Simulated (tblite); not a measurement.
**Run report: C4H9P, geometry relaxation (part 1 of 2)**

The run: geometry relaxation of C4H9P. Method and program: GFN2-xTB geometry optimisation, gas phase (tblite 0.8.0).

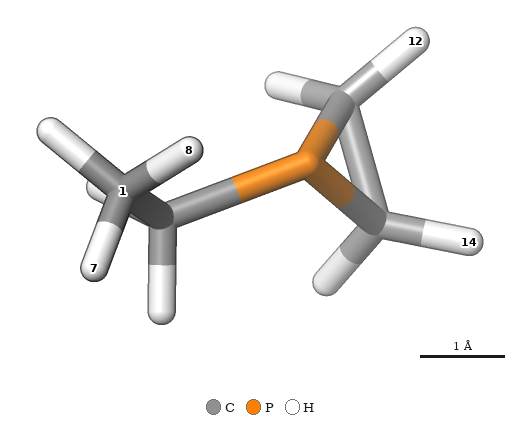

Fig. 1: The starting structure (stick view, seen at a tilt; atoms are numbered from 1 in the order of the input).

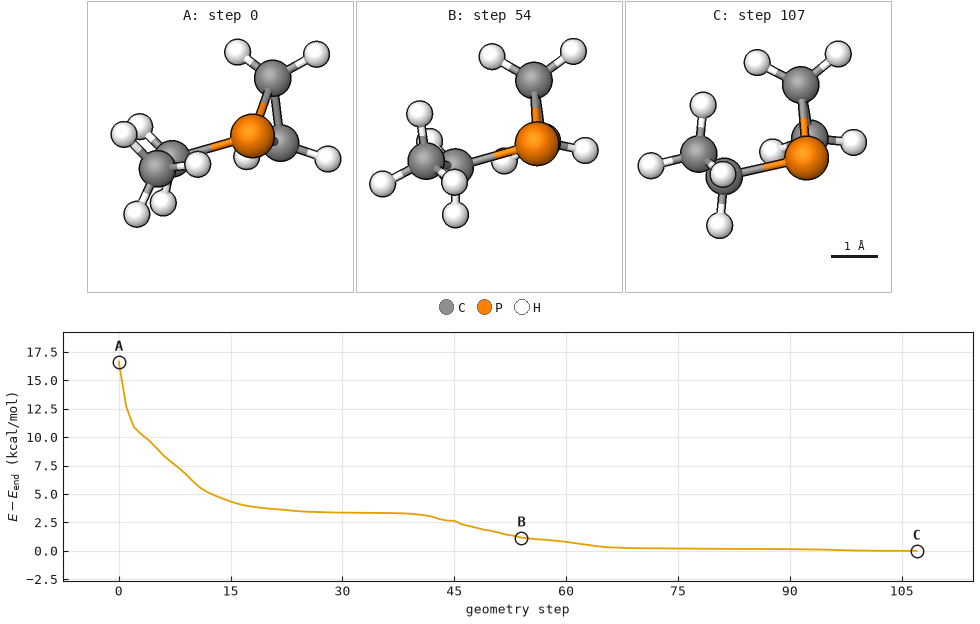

Fig. 2: Frames of the relaxation (ball-and-stick view, seen at a tilt) above the curves, on which the letters mark them (steps are counted from 0).

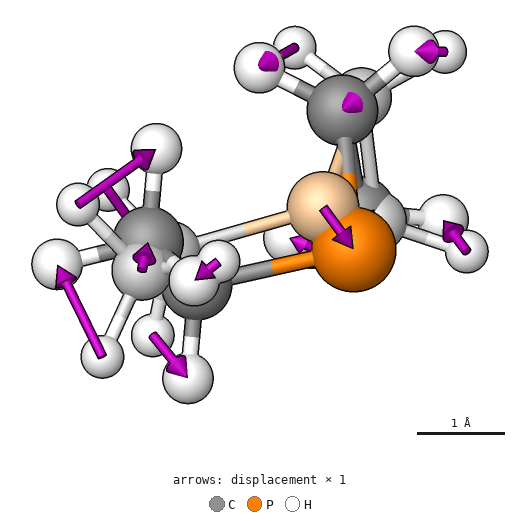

Fig. 3: Start (faint) and end (solid) with the displacements as pink arrows, at true length (ball-and-stick view, seen at a tilt). The two geometries are laid on each other by the best rigid fit. H7 moves most after the best rigid fit: 1.23 Å. Largest moves by element: H 1.23 Å, P 0.60 Å, C 0.50 Å. Distances before and after: C4–H12 1.125 → 1.082 Å, C1–H6 1.123 → 1.089 Å, C4–H11 1.106 → 1.082 Å, C4–C5 1.523 → 1.505 Å. Among the angles that change: C2–P3–C4 120.8° → 99.1°, C2–P3–C5 115.2° → 99.5°, C4–C5–H13 113.2° → 118.2°. The energy falls by 16.6 kcal/mol in 107 geometry steps. Largest force component: 1.8 eV/Å at the start, 0.009 eV/Å at the end. (Atoms are counted from 1 in the order of the input.)

These pictures come from the run below.

## Input file
```
{"job": {"kind": "relax", "xc": "GFN2-xTB", "basis": "xTB"}, "charge": 0, "multiplicity": 1}
C     -2.369900    -0.074800     0.110500
C     -1.004300     0.017000    -0.543500
P      0.374700    -0.281700     0.675600
C      1.918200     0.704000     0.607800
C      2.011900    -0.655700    -0.071400
H     -2.885300     0.922900     0.100300
H     -3.037700    -0.789600    -0.428800
H     -2.304900    -0.379300     1.166900
H     -0.938500     0.975400    -1.051200
H     -1.007400    -0.770300    -1.325500
H      2.018600     1.571400    -0.071200
H      2.475500     0.764700     1.582800
H      2.076100    -0.587500    -1.184400
H      2.672400    -1.417000     0.409900
```

The first line tells a small driver script what to run in tblite; the rest is the geometry in Å.

Run as:
```bash
OMP_NUM_THREADS=1 python <driver script> task.json out
```

## The program's output
```
step      E/eV     max force
  0    -424.71489    2.146
  1    -424.88626    1.159
  2    -424.96343    0.544
  3    -424.99104    0.391
  4    -425.01332    0.432
  5    -425.04237    0.433
  6    -425.07271    0.467
  7    -425.09632    0.514
  8    -425.11868    0.494
  9    -425.14407    0.446
 10    -425.17255    0.447
 11    -425.19711    0.370
 12    -425.21385    0.405
 13    -425.22651    0.292
 14    -425.23761    0.329
 15    -425.24816    0.254
 16    -425.25703    0.323
 17    -425.26352    0.260
 18    -425.26820    0.164
 19    -425.27205    0.179
 20    -425.27496    0.152
 21    -425.27722    0.134
 22    -425.27950    0.153
 23    -425.28215    0.153
 24    -425.28478    0.142
 25    -425.28669    0.106
 26    -425.28775    0.067
 27    -425.28850    0.079
 28    -425.28931    0.073
 29    -425.29007    0.066
 30    -425.29055    0.058
 31    -425.29081    0.053
 32    -425.29100    0.049
 33    -425.29121    0.038
 34    -425.29145    0.058
 35    -425.29170    0.056
 36    -425.29201    0.047
 37    -425.29244    0.064
 38    -425.29320    0.084
 39    -425.29465    0.143
 40    -425.29726    0.227
 41    -425.30025    0.261
 42    -425.30569    0.223
 43    -425.31501    0.237
 44    -425.32084    0.275
 45    -425.32168    0.493
 46    -425.33510    0.303
 47    -425.34180    0.169
 48    -425.34855    0.174
 49    -425.35583    0.283
 50    -425.36018    0.176
 51    -425.36710    0.211
 52    -425.37458    0.257
 53    -425.37886    0.322
 54    -425.38575    0.210
 55    -425.38918    0.113
 56    -425.39190    0.098
 57    -425.39369    0.139
 58    -425.39625    0.149
 59    -425.39898    0.118
 60    -425.40225    0.128
 61    -425.40603    0.166
 62    -425.41028    0.201
 63    -425.41389    0.259
 64    -425.41825    0.192
 65    -425.42122    0.137
 66    -425.42329    0.092
 67    -425.42390    0.091
 68    -425.42529    0.066
 69    -425.42594    0.056
 70    -425.42637    0.045
 71    -425.42655    0.054
 72    -425.42671    0.039
 73    -425.42690    0.037
 74    -425.42716    0.045
 75    -425.42743    0.043
 76    -425.42765    0.045
 77    -425.42784    0.041
 78    -425.42807    0.033
 79    -425.42832    0.042
 80    -425.42853    0.031
 81    -425.42864    0.022
 82    -425.42871    0.025
 83    -425.42879    0.023
 84    -425.42890    0.026
 85    -425.42900    0.024
 86    -425.42909    0.024
 87    -425.42919    0.028
 88    -425.42934    0.043
 89    -425.42960    0.052
 90    -425.42994    0.046
 91    -425.43027    0.042
 92    -425.43055    0.041
 93    -425.43084    0.052
 94    -425.43129    0.062
 95    -425.43196    0.069
 96    -425.43277    0.070
 97    -425.43358    0.068
 98    -425.43437    0.064
 99    -425.43513    0.070
100    -425.43526    0.097
101    -425.43592    0.042
102    -425.43605    0.021
103    -425.43613    0.019
104    -425.43615    0.017
105    -425.43619    0.014
106    -425.43622    0.011
107    -425.43623    0.009
```

## Trajectory as extended XYZ (Å, eV, eV/Å), 16 of the 108 frames kept, from step=0 to step=107
```
14
Properties=species:S:1:pos:R:3:forces:R:3 step=0 energy=-424.71489
C    -2.3699   -0.0748    0.1105   -1.2590   0.4450   0.4940
C    -1.0043    0.0170   -0.5435    0.0740  -0.0720  -1.4650
P     0.3747   -0.2817    0.6756   -0.1920  -1.1070   1.8280
C     1.9182    0.7040    0.6078    0.6650   0.3680  -0.2630
C     2.0119   -0.6557   -0.0714    0.3490   0.1060  -0.7590
H    -2.8853    0.9229    0.1003    0.4350  -0.8690   0.0390
H    -3.0377   -0.7896   -0.4288    0.5720   0.5420   0.5040
H    -2.3049   -0.3793    1.1669   -0.0080  -0.0210  -0.4050
H    -0.9385    0.9754   -1.0512    0.3100   0.1880  -0.1690
H    -1.0074   -0.7703   -1.3255    0.5480   0.3070   0.2670
H     2.0186    1.5714   -0.0712   -0.0160  -0.4070   0.6490
H     2.4755    0.7647    1.5828   -0.7750   0.2440  -1.0580
H     2.0761   -0.5875   -1.1844    0.0810  -0.3380   0.9450
H     2.6724   -1.4170    0.4099   -0.7830   0.6130  -0.6070
14
Properties=species:S:1:pos:R:3:forces:R:3 step=7 energy=-425.09632
C    -2.3467   -0.0503    0.1112   -0.2100  -0.0150   0.0680
C    -0.9497    0.0233   -0.5418   -0.1350  -0.0440  -0.1940
P     0.3437   -0.3795    0.7800    0.0670   0.1700  -0.0390
C     1.8461    0.6933    0.5779    0.1390   0.0860   0.0430
C     1.9449   -0.6483   -0.0969    0.1720  -0.0340  -0.0850
H    -2.8694    0.9113    0.1190    0.3020  -0.1000  -0.0340
H    -3.0091   -0.7591   -0.3892    0.1980   0.0640  -0.1510
H    -2.2846   -0.3928    1.1468    0.1280   0.0890  -0.0370
H    -0.8183    0.9823   -1.0531    0.1940  -0.0290   0.2590
H    -0.8646   -0.7489   -1.3175    0.0140   0.0300   0.1470
H     1.9480    1.5894   -0.0241   -0.4770  -0.1210  -0.1480
H     2.4119    0.8226    1.4958   -0.0600  -0.1500   0.0490
H     2.0431   -0.6590   -1.1763   -0.3350   0.0600   0.0000
H     2.6040   -1.3848    0.3462    0.0020  -0.0050   0.1220
14
Properties=species:S:1:pos:R:3:forces:R:3 step=14 energy=-425.23761
C    -2.2844   -0.0427    0.0943   -0.1160   0.0640   0.0530
C    -0.8739    0.0144   -0.5107    0.0420  -0.0800  -0.0300
P     0.3409   -0.4246    0.8522    0.0230  -0.0360  -0.0520
C     1.7855    0.6879    0.5503   -0.2180   0.0950   0.2270
C     1.8987   -0.6485   -0.1075   -0.0650  -0.2130  -0.0170
H    -2.7642    0.9367    0.1144    0.0940  -0.0810  -0.0880
H    -2.9368   -0.7336   -0.4431    0.1290   0.1340   0.0160
H    -2.2198   -0.3852    1.1313   -0.1030  -0.0160  -0.1100
H    -0.6426    0.9938   -0.9438   -0.0770  -0.1350   0.0680
H    -0.7565   -0.7453   -1.2941   -0.0860   0.1560   0.0640
H     1.6591    1.5715   -0.0598    0.0130  -0.0300   0.0000
H     2.3670    0.8360    1.4497    0.1790   0.1500  -0.0840
H     1.8504   -0.6968   -1.1866   -0.0530   0.0020  -0.0010
H     2.5760   -1.3641    0.3312    0.2380  -0.0100  -0.0440
14
Properties=species:S:1:pos:R:3:forces:R:3 step=21 energy=-425.27722
C    -2.2741   -0.0318    0.0910   -0.0150   0.0150  -0.0420
C    -0.8542   -0.0032   -0.4793    0.1220  -0.0400   0.0210
P     0.3429   -0.4782    0.8900    0.1100  -0.0060   0.0160
C     1.7441    0.6764    0.5674    0.0230   0.0480  -0.0120
C     1.8877   -0.6639   -0.0936   -0.0030  -0.0480  -0.0420
H    -2.7159    0.9608    0.0840   -0.0540  -0.0240   0.0310
H    -2.9049   -0.7017   -0.4860   -0.0940   0.0370   0.0130
H    -2.2519   -0.3907    1.1214   -0.1180   0.0350  -0.0540
H    -0.6054    0.9785   -0.8877    0.0070  -0.0060   0.0540
H    -0.7525   -0.7282   -1.2912    0.0010  -0.0250   0.0490
H     1.5651    1.5369   -0.0614   -0.0320   0.0290  -0.0370
H     2.4030    0.8915    1.3980   -0.0160  -0.0300   0.0350
H     1.7753   -0.7095   -1.1684    0.0480  -0.0050  -0.0290
H     2.6400   -1.3373    0.2937    0.0220   0.0180  -0.0020
14
Properties=species:S:1:pos:R:3:forces:R:3 step=29 energy=-425.29007
C    -2.2875   -0.0242    0.0833   -0.0310  -0.0030   0.0120
C    -0.8494   -0.0230   -0.4448    0.0650  -0.0110  -0.0070
P     0.3697   -0.5026    0.9080    0.0340  -0.0150  -0.0210
C     1.7441    0.6767    0.5579    0.0040   0.0150   0.0050
C     1.9051   -0.6621   -0.1047   -0.0550  -0.0330  -0.0060
H    -2.7151    0.9744    0.0721    0.0230   0.0420   0.0190
H    -2.9281   -0.6666   -0.5136   -0.0110  -0.0230  -0.0540
H    -2.3223   -0.3887    1.1080   -0.0040  -0.0110   0.0390
H    -0.5830    0.9591   -0.8382    0.0020   0.0130  -0.0180
H    -0.7425   -0.7436   -1.2589   -0.0200  -0.0350   0.0170
H     1.5333    1.5329   -0.0691    0.0060   0.0060   0.0070
H     2.4090    0.8996    1.3818    0.0000   0.0060   0.0000
H     1.7861   -0.7160   -1.1794    0.0190   0.0170   0.0120
H     2.6799   -1.3164    0.2754   -0.0330   0.0310  -0.0050
14
Properties=species:S:1:pos:R:3:forces:R:3 step=36 energy=-425.29201
C    -2.2887   -0.0230    0.0836   -0.0050   0.0190   0.0100
C    -0.8477   -0.0311   -0.4378    0.0270  -0.0190  -0.0020
P     0.3733   -0.5085    0.9108    0.0140   0.0180  -0.0080
C     1.7417    0.6780    0.5582   -0.0020   0.0100   0.0010
C     1.8998   -0.6597   -0.1104    0.0280   0.0190   0.0110
H    -2.6978    0.9830    0.0815   -0.0220   0.0350  -0.0020
H    -2.9266   -0.6525   -0.5317   -0.0280   0.0250   0.0060
H    -2.3397   -0.3932    1.1062    0.0170  -0.0440   0.0010
H    -0.5775    0.9473   -0.8397   -0.0010  -0.0280  -0.0290
H    -0.7483   -0.7642   -1.2412    0.0100  -0.0120  -0.0110
H     1.5289    1.5358   -0.0665   -0.0120  -0.0030   0.0140
H     2.4117    0.9022    1.3782   -0.0110  -0.0110  -0.0090
H     1.7935   -0.7074   -1.1870   -0.0190   0.0070   0.0320
H     2.6767   -1.3073    0.2735    0.0040  -0.0160  -0.0140
```

Timing: the GFN2-xTB geometry optimisation behind this (14 atoms in its input) took 0.46 s of wall time on one thread of Intel Xeon Platinum 8375C, with a peak memory of 0.18 GiB. The host was shared with other jobs.
